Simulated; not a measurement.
**Run report: C6H10O2 (charge +1), geometry relaxation (part 1 of 3)**

C6H10O2, charge +1, multiplicity 2, computed with HF/3-21G, UHF.

The geometry was optimised with HF/3-21G. Figures and captions count atoms from 1; the log counts them from 0 in places.

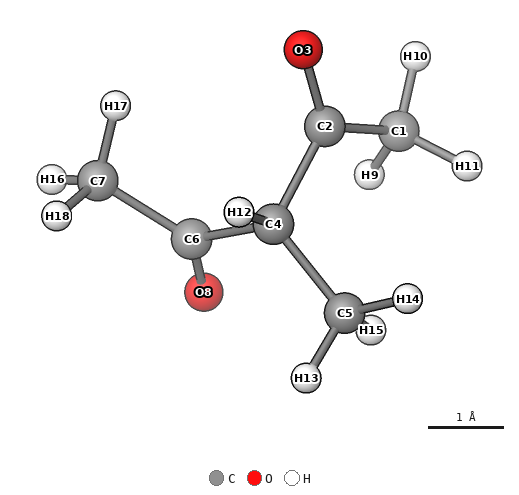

*The input geometry (ball-and-stick view, seen at a tilt; atoms are numbered from 1 in the order of the input).*

Bond lengths as drawn: C–C 1.51 to 1.53 Å, C–H 1.08 to 1.09 Å and C–O 1.21 Å.

Input file:
```yaml
crystal:
  periodic: [false, false, false]
  atoms:
    - {symbol: C, position_ang: [-2.002114, -0.590642, 0.354628]}
    - {symbol: C, position_ang: [-0.629486, -0.526687, 0.983014]}
    - {symbol: O, position_ang: [-0.277739, -1.267890, 1.875200]}
    - {symbol: C, position_ang: [0.342606, 0.492720, 0.383003]}
    - {symbol: C, position_ang: [-0.311639, 1.847206, 0.087942]}
    - {symbol: C, position_ang: [0.883736, -0.148017, -0.896222]}
    - {symbol: C, position_ang: [1.996335, -1.144888, -0.680781]}
    - {symbol: O, position_ang: [0.419669, 0.119328, -1.982497]}
    - {symbol: H, position_ang: [-1.925517, -0.568701, -0.725147]}
    - {symbol: H, position_ang: [-2.497280, -1.495150, 0.676918]}
    - {symbol: H, position_ang: [-2.595381, 0.262484, 0.665697]}
    - {symbol: H, position_ang: [1.154546, 0.589155, 1.090684]}
    - {symbol: H, position_ang: [0.443120, 2.558483, -0.224598]}
    - {symbol: H, position_ang: [-0.802941, 2.242032, 0.969240]}
    - {symbol: H, position_ang: [-1.029066, 1.757219, -0.713921]}
    - {symbol: H, position_ang: [2.146551, -1.735024, -1.573153]}
    - {symbol: H, position_ang: [1.771442, -1.783920, 0.164158]}
    - {symbol: H, position_ang: [2.913148, -0.607688, -0.454173]}
basis:
  gaussian:
    orbitals: 3-21G.json
hamiltonian:
  xc: hf
total_charge: 1
relax: {}
magnetization:
  spin_polarized: true
  initial_magnetization: 1
```

Machine: 4 threads of Arm Neoverse V2, 24 GiB of memory available, shared host.

Launched with:
```bash
dft run job.yaml --threads 4 --pin off --max-ram 12180MiB --events-out events.jsonl --progress --plain --runs-dir runs
```

Log:
```
The last accepted step is kept in runs//last_step.txt (removed where the run ends without a failure and the disk answers)
Functional definition: HF
  name "HF"
  exchange = exact_x
  correlation = 0
1234 factors; integrals over basis functions are off by at most 5.0e-4 eV
mean field evaluation 1: about -10341.1271 eV, gradient 3.6e1 eV
mean field evaluation 2: about -10341.5668 eV, gradient 3.6e1 eV
mean field evaluation 4: about -10347.6138 eV, gradient 4.4e0 eV
mean field evaluation 8: about -10348.2020 eV, gradient 2.4e0 eV
mean field evaluation 16: about -10348.9171 eV, gradient 6.5e-2 eV
mean field evaluation 32: about -10348.9113 eV, gradient 2.0e-1 eV
mean field evaluation 64: about -10348.6749 eV, gradient 1.8e0 eV
mean field evaluation 96: about -10348.8344 eV, gradient 9.6e-6 eV
mean field evaluation 128: about -10348.1882 eV, gradient 2.1e-1 eV
mean field -10348.91733151 eV, -380.3156971851 hartree, gradient 2.7e-5 eV, S^2 0.829505; 4 other end points of the search recorded, 0 dependent functions left out
the calculation of the forces begins
reference -10348.91733151 eV, -380.3156971851 hartree; 31, 30 occupied and 61, 62 virtual orbitals, 1234 factors
relax step   1: F+E_penalty+E_count = -10348.91733151 eV  Δ(F+E_penalty+E_count) = +0.000e0 eV  max|allowed force component| = 2.682e0 eV/Å  Δτ_max = 0.0000 Å  (284 SCF iters, accepted)
these checks for a lower state are left out or cut short: starts, cluster_reference, orbital_swaps, neighbouring_geometries, increment
1234 factors; integrals over basis functions are off by at most 5.0e-4 eV
mean field evaluation 160: about -10349.0556 eV, gradient 7.4e-1 eV
mean field -10349.05901644 eV, -380.3209040100 hartree, gradient 2.4e-5 eV, S^2 0.811775; 1 other end points of the search recorded, 0 dependent functions left out
[... from here on the field's lines of each further geometry are left out, up to the last ...]
relax step   2: F+E_penalty+E_count = -10349.05901644 eV  Δ(F+E_penalty+E_count) = -1.417e-1 eV  max|allowed force component| = 9.419e-1 eV/Å  Δτ_max = 0.1472 Å  (140 SCF iters, accepted)
relax step   3: F+E_penalty+E_count = -10349.10196093 eV  Δ(F+E_penalty+E_count) = -4.294e-2 eV  max|allowed force component| = 5.769e-1 eV/Å  Δτ_max = 0.0679 Å  (129 SCF iters, accepted)
relax step   4: F+E_penalty+E_count = -10349.12799070 eV  Δ(F+E_penalty+E_count) = -2.603e-2 eV  max|allowed force component| = 4.515e-1 eV/Å  Δτ_max = 0.0643 Å  (128 SCF iters, accepted)
relax step   5: F+E_penalty+E_count = -10349.16261266 eV  Δ(F+E_penalty+E_count) = -3.462e-2 eV  max|allowed force component| = 3.210e-1 eV/Å  Δτ_max = 0.1950 Å  (125 SCF iters, accepted)
relax step   6: F+E_penalty+E_count = -10349.18288573 eV  Δ(F+E_penalty+E_count) = -2.027e-2 eV  max|allowed force component| = 5.248e-1 eV/Å  Δτ_max = 0.1610 Å  (124 SCF iters, accepted)
relax step   7: F+E_penalty+E_count = -10349.20433495 eV  Δ(F+E_penalty+E_count) = -2.145e-2 eV  max|allowed force component| = 5.412e-1 eV/Å  Δτ_max = 0.1512 Å  (124 SCF iters, accepted)
relax step   8: F+E_penalty+E_count = -10349.22432321 eV  Δ(F+E_penalty+E_count) = -1.999e-2 eV  max|allowed force component| = 5.088e-1 eV/Å  Δτ_max = 0.1421 Å  (126 SCF iters, accepted)
relax step   9: F+E_penalty+E_count = -10349.24264036 eV  Δ(F+E_penalty+E_count) = -1.832e-2 eV  max|allowed force component| = 4.804e-1 eV/Å  Δτ_max = 0.1737 Å  (121 SCF iters, accepted)
relax step  10: F+E_penalty+E_count = -10349.26130853 eV  Δ(F+E_penalty+E_count) = -1.867e-2 eV  max|allowed force component| = 3.304e-1 eV/Å  Δτ_max = 0.1103 Å  (119 SCF iters, accepted)
relax step  11: F+E_penalty+E_count = -10349.27146604 eV  Δ(F+E_penalty+E_count) = -1.016e-2 eV  max|allowed force component| = 3.572e-1 eV/Å  Δτ_max = 0.1275 Å  (120 SCF iters, accepted)
relax step  12: F+E_penalty+E_count = -10349.28271756 eV  Δ(F+E_penalty+E_count) = -1.125e-2 eV  max|allowed force component| = 2.158e-1 eV/Å  Δτ_max = 0.0762 Å  (123 SCF iters, accepted)
relax step  13: F+E_penalty+E_count = -10349.28861842 eV  Δ(F+E_penalty+E_count) = -5.901e-3 eV  max|allowed force component| = 9.531e-2 eV/Å  Δτ_max = 0.0558 Å  (123 SCF iters, accepted)
relax step  14: F+E_penalty+E_count = -10349.29184079 eV  Δ(F+E_penalty+E_count) = -3.222e-3 eV  max|allowed force component| = 1.896e-1 eV/Å  Δτ_max = 0.0865 Å  (119 SCF iters, accepted)
relax step  15: F+E_penalty+E_count = -10349.29362243 eV  Δ(F+E_penalty+E_count) = -1.782e-3 eV  max|allowed force component| = 1.526e-1 eV/Å  Δτ_max = 0.0521 Å  (118 SCF iters, accepted)
relax step  16: F+E_penalty+E_count = -10349.29414022 eV  Δ(F+E_penalty+E_count) = -5.178e-4 eV  max|allowed force component| = 1.641e-1 eV/Å  Δτ_max = 0.0535 Å  (120 SCF iters, accepted)
relax step  17: F+E_penalty+E_count = -10349.29483955 eV  Δ(F+E_penalty+E_count) = -6.993e-4 eV  max|allowed force component| = 7.827e-2 eV/Å  Δτ_max = 0.0105 Å  (120 SCF iters, accepted)
relax step  18: F+E_penalty+E_count = -10349.29477276 eV  Δ(F+E_penalty+E_count) = +6.679e-5 eV  max|allowed force component| = 8.259e-2 eV/Å  Δτ_max = 0.0118 Å  (121 SCF iters, rejected (line search))
relax step  19: F+E_penalty+E_count = -10349.29495721 eV  Δ(F+E_penalty+E_count) = -1.177e-4 eV  max|allowed force component| = 6.480e-2 eV/Å  Δτ_max = 0.0056 Å  (123 SCF iters, accepted)
relax step  20: F+E_penalty+E_count = -10349.29509768 eV  Δ(F+E_penalty+E_count) = -1.405e-4 eV  max|allowed force component| = 1.316e-2 eV/Å  Δτ_max = 0.0050 Å  (125 SCF iters, accepted)
relax step  21: F+E_penalty+E_count = -10349.29512381 eV  Δ(F+E_penalty+E_count) = -2.613e-5 eV  max|allowed force component| = 1.291e-2 eV/Å  Δτ_max = 0.0051 Å  (123 SCF iters, accepted)
the calculation of the forces begins
reference -10349.29514294 eV, -380.3295814987 hartree; 31, 30 occupied and 61, 62 virtual orbitals, 1234 factors
relax step  22: F+E_penalty+E_count = -10349.29514294 eV  Δ(F+E_penalty+E_count) = -1.913e-5 eV  max|allowed force component| = 7.452e-3 eV/Å  Δτ_max = 0.0063 Å  (125 SCF iters, accepted)
1234 factors; integrals over basis functions are off by at most 5.8e-4 eV
mean field evaluation 544: about -10349.2770 eV, gradient 6.5e-1 eV
mean field evaluation 576: about -10347.3641 eV, gradient 9.9e0 eV
mean field evaluation 608: about -10342.9664 eV, gradient 1.6e1 eV
mean field evaluation 640: about -10349.2914 eV, gradient 2.6e-1 eV
```

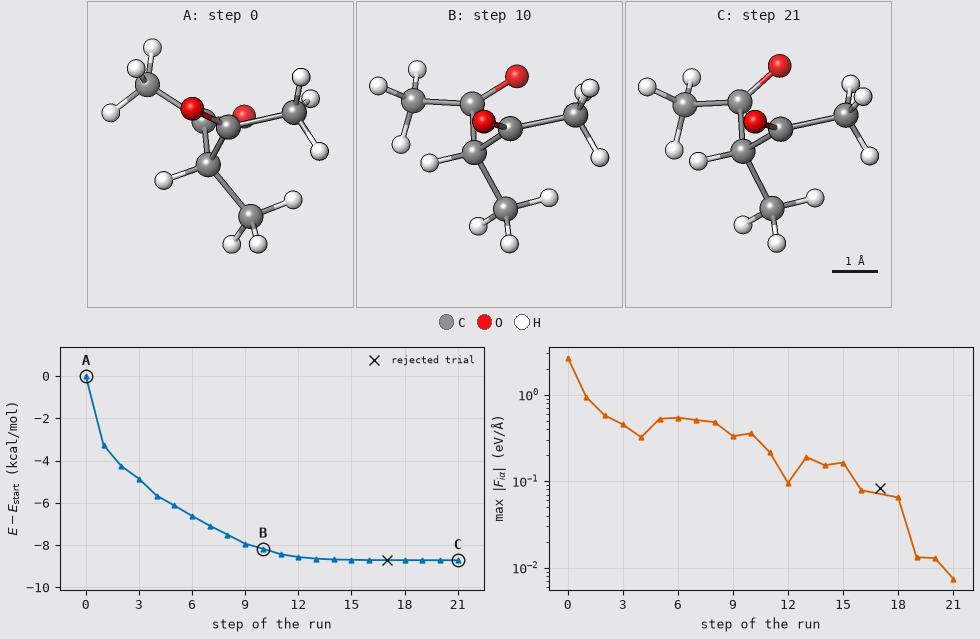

*Frames of the relaxation (ball-and-stick view, seen at a tilt) above the curves, on which the letters mark them (the first geometry is step 0 here and step 1 in the log).*

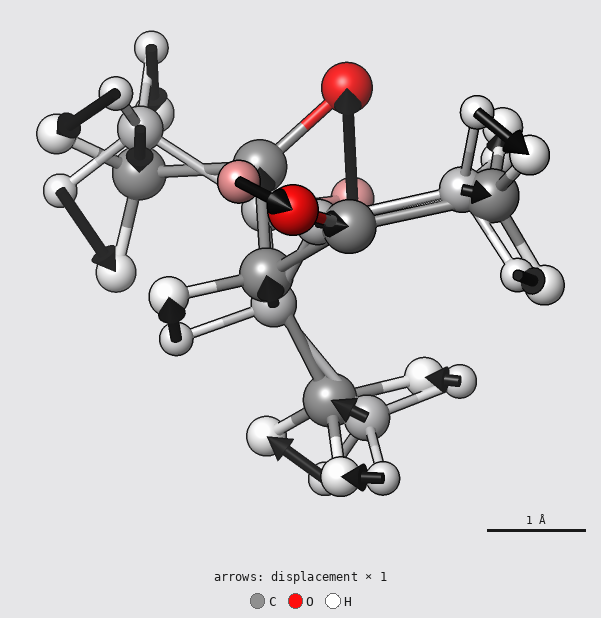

*Start (faint) and end (solid) with the displacements as black arrows, at true length (ball-and-stick view, seen at a tilt). The two geometries are laid on each other by the best rigid fit.*

The energy falls by 8.71 kcal/mol in 21 geometry steps. Largest force component: 2.7 eV/Å at the start, 0.0075 eV/Å at the end. The line search rejected the trial step at point 17 (counted from 0) and went back. O8 moves most after the best rigid fit: 1.54 Å. By element the largest moves are O 1.54 Å, H 1.16 Å, C 0.65 Å. Among the contacts that change: C2–O3 1.212 → 1.260 Å, C4–C5 1.533 → 1.561 Å, C2–C4 1.531 → 1.505 Å, C1–C2 1.511 → 1.495 Å. Among the angles that change: C1–C2–C4 116.2° → 124.6°, C1–C2–O3 122.9° → 118.3°, C2–C1–H9 110.5° → 106.4°. (Atoms are counted from 1 in the order of the input.)

```
mean field -10349.29514294 eV, -380.3295814987 hartree, gradient 1.6e-5 eV, S^2 0.773011; 3 other end points of the search recorded, 0 dependent functions left out
the calculation of the forces begins
reference -10349.29514294 eV, -380.3295814987 hartree; 31, 30 occupied and 61, 62 virtual orbitals, 1234 factors
Total energy: -10349.29514294 eV, -380.3295814987 hartree
Atom 0 at    -2.302517    -0.464665     0.280003 Å, force     0.003033     0.005076     0.001867 eV/Å
Atom 1 at    -1.020788    -0.469990     1.049331 Å, force     0.000130    -0.002651    -0.005996 eV/Å
Atom 2 at    -1.008232    -1.016938     2.184183 Å, force     0.001495    -0.000139    -0.000867 eV/Å
Atom 3 at     0.272382     0.122635     0.557664 Å, force    -0.004175    -0.000527     0.002976 eV/Å
Atom 4 at     0.044737     1.613631     0.155233 Å, force     0.000614     0.003272    -0.000766 eV/Å
Atom 5 at     0.748228    -0.664198    -0.702212 Å, force     0.006915     0.000126     0.007452 eV/Å
Atom 6 at     2.232231    -0.623667    -0.925973 Å, force    -0.002460    -0.000689    -0.002225 eV/Å
Atom 7 at    -0.048316    -1.230031    -1.407892 Å, force    -0.004049    -0.001485    -0.004825 eV/Å
Atom 8 at    -2.079263    -0.897826    -0.689124 Å, force     0.000521    -0.001862     0.000331 eV/Å
Atom 9 at    -3.078540    -1.014811     0.789362 Å, force    -0.001465    -0.000062     0.000242 eV/Å
Atom 10 at    -2.613681     0.565046     0.134665 Å, force    -0.000731    -0.000994     0.000495 eV/Å
Atom 11 at     1.019900     0.053173     1.335107 Å, force    -0.000172     0.000535     0.000230 eV/Å
Atom 12 at     0.995274     2.035374    -0.140735 Å, force    -0.000023    -0.000098    -0.000251 eV/Å
Atom 13 at    -0.326924     2.192329     0.990628 Å, force     0.000163    -0.000537     0.000182 eV/Å
Atom 14 at    -0.637442     1.686371    -0.679620 Å, force    -0.000142    -0.000678     0.000284 eV/Å
Atom 15 at     2.446903    -0.951522    -1.932513 Å, force    -0.000061    -0.001034     0.000266 eV/Å
Atom 16 at     2.716713    -1.301700    -0.228740 Å, force     0.000477    -0.000927     0.000803 eV/Å
Atom 17 at     2.639325     0.366808    -0.769373 Å, force    -0.000069     0.002673    -0.000196 eV/Å
Dipole moment:    -0.203961     0.442525     0.549557 e Å
```

Trajectory as extended XYZ (Å, eV, eV/Å), 22 frames, from step=1 to step=22:
```
18
Properties=species:S:1:pos:R:3:forces:R:3 step=1 energy=-10348.91733
C    -2.0021   -0.5906    0.3546   -0.3930  -0.8399   0.4305
C    -0.6295   -0.5267    0.9830   -1.1172   2.2317  -2.6815
O    -0.2777   -1.2679    1.8752    0.5429  -1.2905   1.6351
C     0.3426    0.4927    0.3830    0.5851   0.3637   0.8877
C    -0.3116    1.8472    0.0879   -0.6555   0.0436   0.2144
C     0.8837   -0.1480   -0.8962    0.4950  -1.0885  -1.0280
C     1.9963   -1.1449   -0.6808   -0.0482   0.2890   0.0729
O     0.4197    0.1193   -1.9825   -0.1984   0.2680   0.5085
H    -1.9255   -0.5687   -0.7251    0.3191   0.0254   0.0177
H    -2.4973   -1.4951    0.6769   -0.2126   0.0198  -0.1154
H    -2.5954    0.2625    0.6657    0.1798   0.0990   0.1734
H     1.1545    0.5892    1.0907    0.1476   0.1273  -0.1079
H     0.4431    2.5585   -0.2246    0.0920  -0.1916   0.0598
H    -0.8029    2.2420    0.9692    0.0625   0.0957  -0.0432
H    -1.0291    1.7572   -0.7139    0.0496   0.0330  -0.0358
H     2.1466   -1.7350   -1.5732   -0.0145   0.0177   0.0463
H     1.7714   -1.7839    0.1642    0.1216  -0.1460  -0.0228
H     2.9131   -0.6077   -0.4542    0.0442  -0.0573  -0.0116
```

The run behind this (18 atoms in its input) needed 40 s of wall time on 4 threads of Arm Neoverse V2. The machine was shared, so the time is rough. The program was a development build.
